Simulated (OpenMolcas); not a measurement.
# C3H6 (propene) at 6 levels

We compute a comparison of 6 runs (HF/ANO-R0, CASSCF(10,10)/ANO-R1, CASSCF(2,2)/ANO-R1, CASSCF(4,4)/ANO-R1, CASSCF(6,6)/ANO-R1, CASSCF(8,8)/ANO-R1) of C3H6 (propene). 

The calculation is run with OpenMolcas 26.06.

**1. The system as given**

C3H6: 9 atoms, total charge 0, spin state singlet. SMILES: `C=CC`. Geometry: relaxed at PBE0-D4/def2-TZVP.

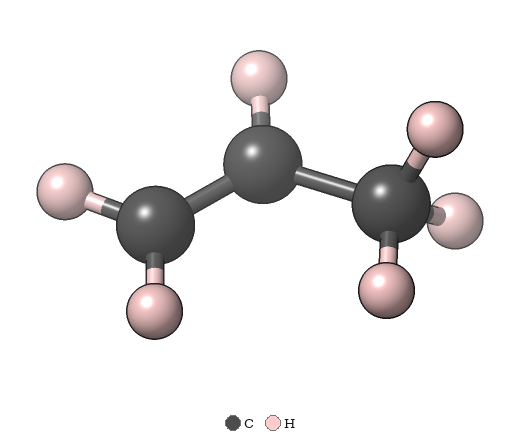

The structure, seen from a chosen angle (carbon dark grey, hydrogen pink).

**2. A single-point energy at HF/ANO-R0 (sfX2C) (run 1)**

step1.inp reads:

```
* C3H6 Hartree-Fock
&GATEWAY
Coord
9
angstrom
C       -1.129400       0.554100      -0.580200
C        0.157600       0.266300      -0.447400
C        0.744900      -0.543600       0.656400
H       -1.864800       0.202700       0.137400
H       -1.495500       1.149800      -1.408200
H        0.857000       0.641500      -1.192300
H        1.261600      -1.425300       0.264300
H        1.490400       0.033400       1.212800
H       -0.021900      -0.879100       1.357300
Basis=ANO-R0
Group=NoSym
&SEWARD
&SCF
PrOrbitals=0
```

On the command line:

```sh
$ export MOLCAS_MEM=1860
$ pymolcas step1.inp > step1.log
```

The log of the run:

```text
--- Start Module: gateway ---
[...]
--- Stop Module: gateway /rc=_RC_ALL_IS_WELL_ ---
--- Start Module: seward ---
[...]
      Basis functions           21
--- Stop Module: seward /rc=_RC_ALL_IS_WELL_ ---
[...]
--- Start Module: scf ---
[...]
       Convergence after  10 Iterations
[...]
::    Total SCF energy                               -116.5556627211
[...]
      Total spin, S                                     0.0000000000
[...]
      Total electronic charge=   24.000000
      Total            charge=   -0.000000
[...]
      Dipole Moment (debye):
      Origin of the operator (angstrom)=   -0.0593    0.0724   -0.0970
                   X=  4.7032E-01               Y=  1.4547E-02               Z= -1.3544E-01           Total=  4.8965E-01
      Quadrupole Moment (debye*angstrom):
[...]
--- Stop Module: scf /rc=_RC_ALL_IS_WELL_ ---
[...]
```

It took 2.4 s on 1 thread of Arm Neoverse V1, shared host; peak memory 0.37 GiB.

**3. A single-point energy at CASSCF(10,10)/ANO-R1 (sfX2C, RICD fitting) (run 2)**

step2.input reads:

```
* C3H6 CASSCF

&GATEWAY
  Coord
  9
  angstrom
  C       -1.129400       0.554100      -0.580200
  C        0.157600       0.266300      -0.447400
  C        0.744900      -0.543600       0.656400
  H       -1.864800       0.202700       0.137400
  H       -1.495500       1.149800      -1.408200
  H        0.857000       0.641500      -1.192300
  H        1.261600      -1.425300       0.264300
  H        1.490400       0.033400       1.212800
  H       -0.021900      -0.879100       1.357300
  Basis = ANO-R0
  Group = NoSym

&SEWARD

&RASSCF
  FileOrb = $CurrDir/step1.ScfOrb
  Spin = 1
  Nactel = 10 0 0
  Inactive = 7
  Ras2 = 10
  OrbListing = Nothing
>>> COPY $Project.RunFile RUNFIL1
>>> COPY $Project.RasOrb INPORB

&GATEWAY
  Coord
  9
  angstrom
  C       -1.129400       0.554100      -0.580200
  C        0.157600       0.266300      -0.447400
  C        0.744900      -0.543600       0.656400
  H       -1.864800       0.202700       0.137400
  H       -1.495500       1.149800      -1.408200
  H        0.857000       0.641500      -1.192300
  H        1.261600      -1.425300       0.264300
  H        1.490400       0.033400       1.212800
  H       -0.021900      -0.879100       1.357300
  Basis = ANO-R1
  Group = NoSym
  RICD

&SEWARD
>>> COPY $Project.RunFile RUNFIL2

&EXPBAS

&RASSCF
  FileOrb = $Project.ExpOrb
  Spin = 1
  Nactel = 10 0 0
  Inactive = 7
  Ras2 = 10
  OrbListing = Nothing
  OrbAppear = Compact
```

On the command line:

```sh
$ export MOLCAS_MEM=1860
$ pymolcas step2.input > step2.log
```

The log of the run:

```text
--- Start Module: gateway ---
[...]
--- Stop Module: gateway /rc=_RC_ALL_IS_WELL_ ---
[...]
      Basis functions           21
[...]
      Number of active orbitals                 10
[...]
      Spin quantum number                      0.0
[...]
      Active orbitals                           10
[...]
      Number of CSFs                         19404
[...]
      Number of root(s) required                 1
[...]
      Convergence after 19 iterations
[...]
      printout of CI-coefficients larger than  0.05 for root  1
      energy=    -116.654286
      conf/sym  1111111111     Coeff  Weight
             1  2222200000   0.95402 0.91015
            27  2222020000  -0.21433 0.04594
            93  u222du00d0  -0.05118 0.00262
           121  22ud20ud00  -0.05289 0.00280
           143  2u2d20u00d   0.05798 0.00336
           167  2202200200  -0.06676 0.00446
[...]
      Natural orbitals and occupation numbers for root  1
      sym 1:   1.981109   1.976368   1.976124   1.982569   1.898375   0.101913   0.020149   0.022727   0.018016   0.022650
      ************************************************************************************************************************
      *                                                    Final results                                                     *
[...]
::    RASSCF root number  1 Total energy:   -116.65428591
[...]
      Basis functions           72
[...]
--- Start Module: expbas ---
[...]
--- Stop Module: expbas /rc=_RC_ALL_IS_WELL_ ---
--- Start Module: rasscf ---
[...]
      Convergence after 16 iterations
[...]
      Natural orbitals and occupation numbers for root  1
      sym 1:   1.981526   1.979319   1.978854   1.983316   1.920230   0.080092   0.019690   0.019454   0.018203   0.019316
      ************************************************************************************************************************
      *                                                    Final results                                                     *
[...]
::    RASSCF root number  1 Total energy:   -117.25508093
[...]
      Total electronic charge=   24.000000
      Total            charge=   -0.000000
[...]
      Dipole Moment (debye):
      Origin of the operator (angstrom)=   -0.0593    0.0724   -0.0970
                   X=  2.3530E-01               Y= -7.8604E-02               Z=  6.4328E-02           Total=  2.5628E-01
      Quadrupole Moment (debye*angstrom):
[...]
--- Stop Module: rasscf /rc=_RC_ALL_IS_WELL_ ---
[...]
```

Wall time 14 s (1 thread of Arm Neoverse V1, shared host); peak memory 0.37 GiB.

Runs 3 to 5 aren't shown in full; the table further down has their settings and results.

**4. The energy at CASSCF(8,8)/ANO-R1 (sfX2C, RICD fitting) (run 6)**

step2.input: that of step 3 with these lines changed.

```diff
@@ -1,2 +1,2 @@
-* C3H6 CASSCF
+>>> EXPORT MOLCAS_PRINT=2
 
@@ -15,4 +15,4 @@
   H       -0.021900      -0.879100       1.357300
-  Basis = ANO-R0
-  Group = NoSym
+  Basis=ANO-R0
+  Group=NoSym
 
@@ -21,8 +21,8 @@
 &RASSCF
-  FileOrb = $CurrDir/step1.ScfOrb
-  Spin = 1
-  Nactel = 10 0 0
-  Inactive = 7
-  Ras2 = 10
-  OrbListing = Nothing
+  FileOrb=$CurrDir/step1.ScfOrb
+  Spin=1
+  Nactel=8 0 0
+  Inactive=8
+  Ras2=8
+  OrbListing=Nothing
 >>> COPY $Project.RunFile RUNFIL1
@@ -43,4 +43,4 @@
   H       -0.021900      -0.879100       1.357300
-  Basis = ANO-R1
-  Group = NoSym
+  Basis=ANO-R1
+  Group=NoSym
   RICD
@@ -53,8 +53,8 @@
 &RASSCF
-  FileOrb = $Project.ExpOrb
-  Spin = 1
-  Nactel = 10 0 0
-  Inactive = 7
-  Ras2 = 10
-  OrbListing = Nothing
-  OrbAppear = Compact
+  FileOrb=$Project.ExpOrb
+  Spin=1
+  Nactel=8 0 0
+  Inactive=8
+  Ras2=8
+  OrbListing=Nothing
+  OrbAppear=Compact
```

On the command line:

```sh
$ export MOLCAS_MEM=1860
$ pymolcas step2.input > step2.log
```

The log of the run:

```text
--- Start Module: gateway ---
[...]
--- Stop Module: gateway /rc=_RC_ALL_IS_WELL_ ---
[...]
      Basis functions           21
[...]
      Number of active orbitals                  8
[...]
      Spin quantum number                      0.0
[...]
      Active orbitals                            8
[...]
      Number of CSFs                          1764
[...]
      Number of root(s) required                 1
[...]
      Convergence after 28 iterations
[...]
      printout of CI-coefficients larger than  0.05 for root  1
      energy=    -116.632813
      conf/sym  11111111     Coeff  Weight
             1  22220000   0.96055 0.92265
            18  22202000  -0.21102 0.04453
            31  22udu0d0   0.05329 0.00284
            63  22020020  -0.07132 0.00509
            97  20220002  -0.06080 0.00370
           110  02220200  -0.06732 0.00453
      Natural orbitals and occupation numbers for root  1
      sym 1:   1.982269   1.980892   1.979470   1.899308   0.101586   0.017905   0.019686   0.018884
      ************************************************************************************************************************
      *                                                    Final results                                                     *
[...]
::    RASSCF root number  1 Total energy:   -116.63281269
[...]
      Basis functions           72
[...]
--- Start Module: expbas ---
[...]
--- Stop Module: expbas /rc=_RC_ALL_IS_WELL_ ---
--- Start Module: rasscf ---
[...]
      Convergence after 18 iterations
[...]
      Natural orbitals and occupation numbers for root  1
      sym 1:   1.982895   1.981732   1.980108   1.921089   0.079559   0.017387   0.019163   0.018067
      ************************************************************************************************************************
      *                                                    Final results                                                     *
[...]
::    RASSCF root number  1 Total energy:   -117.23227437
[...]
      Total electronic charge=   24.000000
      Total            charge=   -0.000000
[...]
      Dipole Moment (debye):
      Origin of the operator (angstrom)=   -0.0593    0.0724   -0.0970
                   X=  2.1667E-01               Y= -1.1214E-01               Z=  1.0271E-01           Total=  2.6471E-01
      Quadrupole Moment (debye*angstrom):
[...]
--- Stop Module: rasscf /rc=_RC_ALL_IS_WELL_ ---
[...]
```

It took 8.7 s on 1 thread of Arm Neoverse V1, shared host; peak memory 0.37 GiB.

**5. The series**

| run | level | integral approximation | active rule | inactive | energy (Eh) | dipole moment (D) of the reference | wall time |
| --- | --- | --- | --- | --- | --- | --- | --- |
| 1 | HF/ANO-R0 (sfX2C) | none | – | – | -116.555663 | 0.49 | 2.4 s |
| 2 | CASSCF(10,10)/ANO-R1 (sfX2C, RICD fitting) | RICD | frontier window | 7 | -117.255081 | 0.26 | 14 s |
| 3 | CASSCF(2,2)/ANO-R1 (sfX2C, RICD fitting) | RICD | frontier window | 11 | -117.179764 | 0.27 | 6.6 s |
| 4 | CASSCF(4,4)/ANO-R1 (sfX2C, RICD fitting) | RICD | frontier window | 10 | -117.197963 | 0.26 | 7.2 s |
| 5 | CASSCF(6,6)/ANO-R1 (sfX2C, RICD fitting) | RICD | frontier window | 9 | -117.214039 | 0.26 | 7.8 s |
| 6 | CASSCF(8,8)/ANO-R1 (sfX2C, RICD fitting) | RICD | frontier window | 8 | -117.232274 | 0.26 | 8.7 s |

**6. Results**

| quantity | value |
| --- | --- |
| run 6, CASSCF(8,8)/ANO-R1: total energy | -117.23227 Eh |
| run 6, CASSCF(8,8)/ANO-R1: dipole moment (CASSCF density) | 0.26 D |

The dipole moment runs from 0.26 D (CASSCF(10,10)/ANO-R1) to 0.49 D (HF/ANO-R0). The two ends differ in method and basis. In run 1 the basis is minimal, so dipoles, gaps and forces are rough. All runs together took 47 s, the longest 14 s.
